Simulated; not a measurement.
# AlAs wire along [100], 14 atoms a period, H-terminated: bands under strain, part 2 of 4

Wanted: the relaxed geometry and the bands of the AlAs wire along [100], 14 atoms a period, H-terminated.

DFT PBE, plane waves, PAW; relaxation of a wire's period (the session's first sound run).

So far: Starting point; The relaxed wire.

**2. The relaxed wire (continued)**

Step by step:

| step | energy less that of the first step (eV) | largest force component (eV/Å) | pressure (GPa) | volume (Å³) |
| --- | --- | --- | --- | --- |
| 1 | 0.0000 | 0.7829 | 0.28 | 1423.93 |
| 2 | -1.1259 | 0.4148 | 0.12 | 1434.00 |
| 3 | -1.4831 | 0.1942 | -0.01 | 1443.65 |
| 4 | -1.6138 | 0.1346 | -0.04 | 1449.70 |
| 5 | -1.6804 | 0.0679 | -0.03 | 1453.64 |
| 6 | -1.7068 | 0.1925 | -0.05 | 1455.61 |
| 7 | -1.6987 | 0.1811 | 0.02 | 1458.96 |
| 8 | -1.7179 | 0.0517 | -0.02 | 1458.84 |
| 9 | -1.7212 | 0.0508 | -0.02 | 1461.43 |
| 10 | -1.7228 | 0.0498 | -0.01 | 1462.76 |
| 11 | -1.7236 | 0.0339 | -0.01 | 1463.89 |
| 12 | -1.7242 | 0.0158 | -0.01 | 1465.10 |
| 13* | -1.7327 | 0.0158 | 0.00 | 1465.10 |

Relaxation steps marked * repeat the geometry before them on a plane-wave basis chosen anew for their cell, so energy and pressure can jump there. Relaxation step 7 was tried and not accepted.

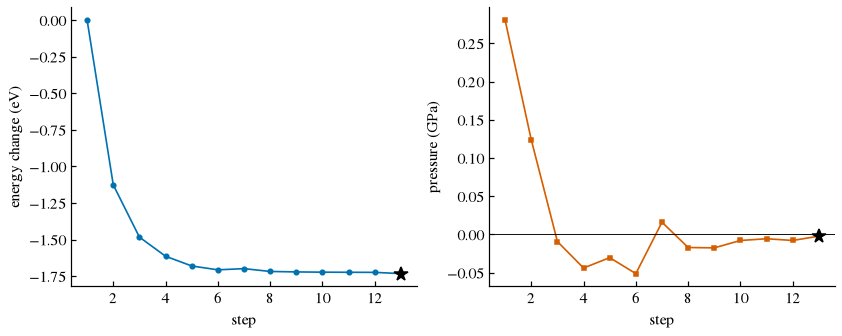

Energy and pressure along the relaxation. Stars mark steps on a basis chosen anew.

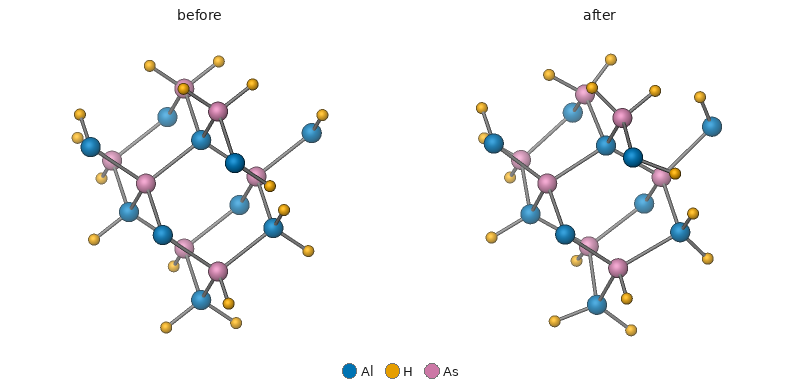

The structure before and after the relaxation, drawn at the same scale.

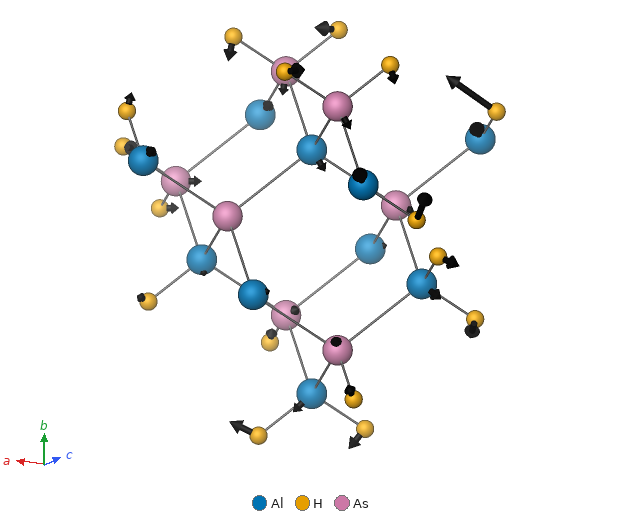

Displacements in the relaxation, exaggerated, measured against the changing cell; the longest in the cell stands for 1.06 Å. Some periodic images of atoms are drawn too.

| cell as run | before | after | change |
| --- | --- | --- | --- |
| c (Å) | 5.730 | 5.896 | +2.9 % |

The atoms that moved most (Å, along periodic axes as changes of fractional coordinates times the final cell, across vacuum about the mean position):

| atom | dx | dy | dz | length |
| --- | --- | --- | --- | --- |
| H27 | 0.705 | 0.635 | -0.484 | 1.065 |
| H6 | -0.537 | 0.618 | -0.644 | 1.042 |
| Al1 | -0.148 | 0.291 | -0.420 | 0.532 |
| H21 | 0.236 | -0.369 | 0.292 | 0.527 |
| H12 | 0.404 | 0.201 | -0.157 | 0.478 |
| H5 | -0.104 | -0.037 | 0.426 | 0.440 |
| H28 | 0.200 | 0.085 | -0.367 | 0.426 |
| H20 | -0.017 | -0.102 | 0.360 | 0.374 |

Final coordinates:

```cif
data_structure
_symmetry_space_group_name_H-M 'P 1'
_symmetry_Int_Tables_number 1
_cell_length_a 15.7640
_cell_length_b 15.7640
_cell_length_c 5.8957
_cell_angle_alpha 90.000
_cell_angle_beta 90.000
_cell_angle_gamma 90.000
_cell_volume 1465.10
loop_
_atom_site_label
_atom_site_type_symbol
_atom_site_fract_x
_atom_site_fract_y
_atom_site_fract_z
_atom_site_occupancy
Al1 Al 0.26379 0.65515 0.92875 1
Al2 Al 0.45033 0.45612 0.00733 1
Al3 Al 0.63650 0.64212 0.03920 1
H4 H 0.31724 0.31590 0.11792 1
H5 H 0.41425 0.78195 0.16607 1
H6 H 0.18161 0.61835 0.04888 1
H7 H 0.69402 0.70719 0.17755 1
As8 As 0.37120 0.36833 0.27962 1
As9 As 0.35555 0.71303 0.25481 1
As10 As 0.54499 0.54520 0.25615 1
H11 H 0.20333 0.50194 0.38475 1
H12 H 0.53807 0.22846 0.31515 1
H13 H 0.70395 0.39986 0.34976 1
H14 H 0.30506 0.76832 0.41619 1
Al15 Al 0.26490 0.44305 0.53132 1
Al16 Al 0.46404 0.26189 0.47850 1
Al17 Al 0.44646 0.62365 0.50473 1
Al18 Al 0.63459 0.44979 0.49412 1
H19 H 0.60625 0.76269 0.58727 1
H20 H 0.78322 0.59612 0.65482 1
H21 H 0.23065 0.37399 0.70768 1
H22 H 0.40757 0.19906 0.62800 1
As23 As 0.35803 0.54313 0.76254 1
As24 As 0.53644 0.36923 0.73906 1
As25 As 0.54619 0.71374 0.74037 1
As26 As 0.71333 0.54576 0.77010 1
H27 H 0.26038 0.73445 0.75975 1
H28 H 0.50169 0.78972 0.84393 1
H29 H 0.59719 0.31976 0.89000 1
H30 H 0.76983 0.49012 0.91569 1
```

This step gave:

```
cell length along the wire : 5.896 Å
```

The cell's length comes to 5.896 Å with spin left out.

**3. The wire at its relaxed period**

This step: DFT PBE, plane waves, PAW; bands of a perfect wire.

At the relaxed period the bands are computed along the axis; those that cross an energy going forward count the channels that a perfect wire would open there.

input.yaml reads:

```yaml
crystal:
  lattice:
    - [15.764, 0.0, 0.0]
    - [0.0, 15.764, 0.0]
    - [0.0, 0.0, 5.895673162]
  atoms:
    - { symbol: Al, position: [0.263792381, 0.655146625, 0.928746022] }
    - { symbol: Al, position: [0.450331267, 0.456121353, 0.007328773] }
    - { symbol: Al, position: [0.636495168, 0.642124614, 0.039199335] }
    - { symbol: H, position: [0.317236789, 0.315897382, 0.117917343] }
    - { symbol: H, position: [0.414253015, 0.781953696, 0.166067601] }
    - { symbol: H, position: [0.181607014, 0.618351626, 0.048879849] }
    - { symbol: H, position: [0.694018904, 0.707193236, 0.17755262] }
    - { symbol: As, position: [0.371200412, 0.368329591, 0.279619063] }
    - { symbol: As, position: [0.355552456, 0.713031446, 0.254807091] }
    - { symbol: As, position: [0.54498658, 0.545196346, 0.256153743] }
    - { symbol: H, position: [0.203329386, 0.501941613, 0.384750266] }
    - { symbol: H, position: [0.538068889, 0.22846032, 0.315153141] }
    - { symbol: H, position: [0.703947973, 0.399863227, 0.349757093] }
    - { symbol: H, position: [0.305060829, 0.768320297, 0.416192314] }
    - { symbol: Al, position: [0.264899759, 0.443053137, 0.531319612] }
    - { symbol: Al, position: [0.464038138, 0.261894343, 0.478502179] }
    - { symbol: Al, position: [0.44646202, 0.623647114, 0.50473156] }
    - { symbol: Al, position: [0.634586269, 0.449786378, 0.49411603] }
    - { symbol: H, position: [0.606251678, 0.762689559, 0.587271058] }
    - { symbol: H, position: [0.783217624, 0.596117687, 0.654817511] }
    - { symbol: H, position: [0.230646463, 0.373991399, 0.707679765] }
    - { symbol: H, position: [0.40757398, 0.199059005, 0.627997802] }
    - { symbol: As, position: [0.358030509, 0.543128409, 0.762540099] }
    - { symbol: As, position: [0.536436176, 0.369234131, 0.739055953] }
    - { symbol: As, position: [0.54619287, 0.713736567, 0.740369392] }
    - { symbol: As, position: [0.713328495, 0.54576069, 0.770104805] }
    - { symbol: H, position: [0.260382528, 0.734451653, 0.759754309] }
    - { symbol: H, position: [0.501691982, 0.789719741, 0.843932388] }
    - { symbol: H, position: [0.597192878, 0.319760985, 0.889995639] }
    - { symbol: H, position: [0.769834846, 0.490117229, 0.915687647] }
kpoints:
  mp_grid: { grid: [1, 1, 14] }
  band_path: { path: ["Γ", Z], npoints: 90 }
scf:
  occupations: { method: fermi_dirac, width: 0.05 }
hamiltonian:
  xc: pbe
output:
  dos: { e_range: [-5, 4] }
  write_potential: true
  write_density: true
  volumetric_format: npy
```

Launch:

```
$ dft run input.yaml --threads 4 --pin off --max-ram 16384MiB --backend cpu --events-out ev --progress --plain --runs-dir out
```

Numbers of over 12 decimals in the logs are rounded to 6 here.

The log of the run:

```text
[...]
Crystal: 30 atoms, lattice volume = 1465.097 Å³
Basis set: ecut = 420 eV, 28643 PW (Γ)
Bands: 101, of which v1, the nominal top of the filled ones, is band 71 counted from 1 (70 counted from 0)
Symmetry: 1 space group operations
[...]
k-points: 8 of 14 (time reversal used)
[...]
SCF iter   1: F=—  HF=-38010.120131 eV  |F-HF|=—  |Δ(HF+E_count)|=         —  Δρ=2.00e-3  dr2=4.10e-1  ethr=1.77e-3  ⟨swp⟩=7.0  Hψ=3757  notcnv=0  defer=54
[...]
SCF iter   8: F=-38010.020678 eV  HF=-38010.020678 eV  |F-HF|=4.64e-8  |Δ(HF+E_count)|=   6.72e-7  Δρ=1.73e-6  dr2=6.16e-8  ethr=7.04e-11  ⟨swp⟩=17.8  Hψ=4326  notcnv=0
SCF 1 converged in 8 iterations: F = -38010.020678 eV  dr2 = 6.16e-8
[...]
NSCF: frozen V_eff on 91 k-points
WARN: The output density's exchange-correlation potential varies sharply where the density is thin. Do not read a vacuum level from v_tot or v_xc, or from such a field of the output density. On a cell that repeats whose density bears no net charge and no dipole along the vacuum's axis use v_es (v_loc + v_h of the components); under efield.dipole_correction with no amplitude use v_es + v_field, which holds any externa [...]
SCF converged after 8 iterations
Free energy (F): -38010.020678 eV
[...]
Internal energy: -38010.020678 eV  (E = F + TS)
E sigma→0 (E₀):  -38010.020678 eV
Fermi energy:    -1.682310 eV
[...]
--- Band table (eV; the first three rows and the last of 8) ---
  k-point 0: bands = [... 67 lower, -3.6437, -3.5024, -3.3024, -3.2585, -0.1640, 0.1271, 0.2605, 0.4348, ... 26 higher]
  k-point 1: bands = [... 67 lower, -3.6493, -3.4998, -3.3083, -3.2670, -0.1302, 0.1353, 0.2658, 0.4235, ... 26 higher]
  k-point 2: bands = [... 67 lower, -3.6625, -3.4976, -3.3275, -3.2863, -0.0383, 0.1522, 0.2883, 0.4091, ... 26 higher]
  k-point 7: bands = [... 67 lower, -3.6830, -3.5549, -3.5177, -3.4165, 0.0047, 0.3949, 0.4128, 0.6036, ... 26 higher]
```

Wall time 6 min (4 threads of Arm Neoverse V1, shared host); peak memory 7.4 GiB; 24 min of CPU time.

Numbers from this step:

```yaml
band_gap: 3.094 eV
```

Electronic bands along the path, in eV, zero at the Fermi level; v1 is the highest filled band, c1 the lowest empty one:

| point | v4 | v3 | v2 | v1 | c1 | c2 | c3 | c4 |
| --- | --- | --- | --- | --- | --- | --- | --- | --- |
| Γ | -1.96 | -1.82 | -1.62 | -1.58 | 1.52 | 1.81 | 1.94 | 2.12 |
| Z | -2.00 | -1.87 | -1.84 | -1.73 | 1.69 | 2.08 | 2.10 | 2.29 |

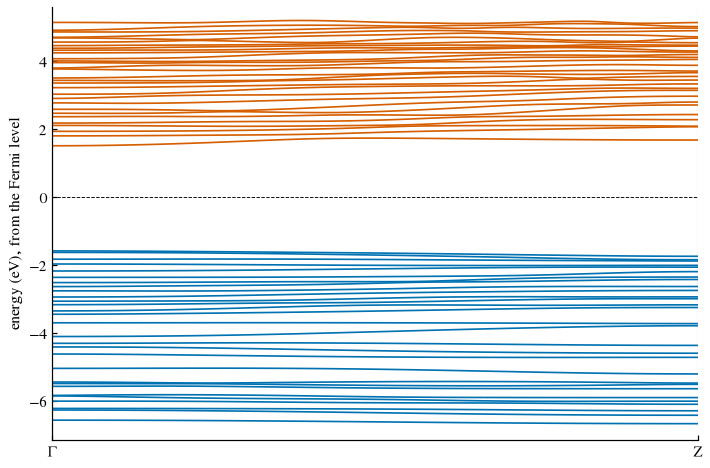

Electronic bands along the path; lines of filled and empty bands in two colours.

The gap is 3.09 eV, with spin left out.

On this path the gap is direct, 3.09 eV, with the valence top at Γ and the conduction bottom at Γ.

(Part 2 of 4 ends here.)

[Logs are printed without paths, hosts, clocks, repeated set-up lines and the standing remarks that a program may print on its own settings, such as how far it seeks lower states.]

[Hosts, paths, dates, database ids (printed as entryN), source tags and the programs' standing remarks are cut or masked in the printed files.]
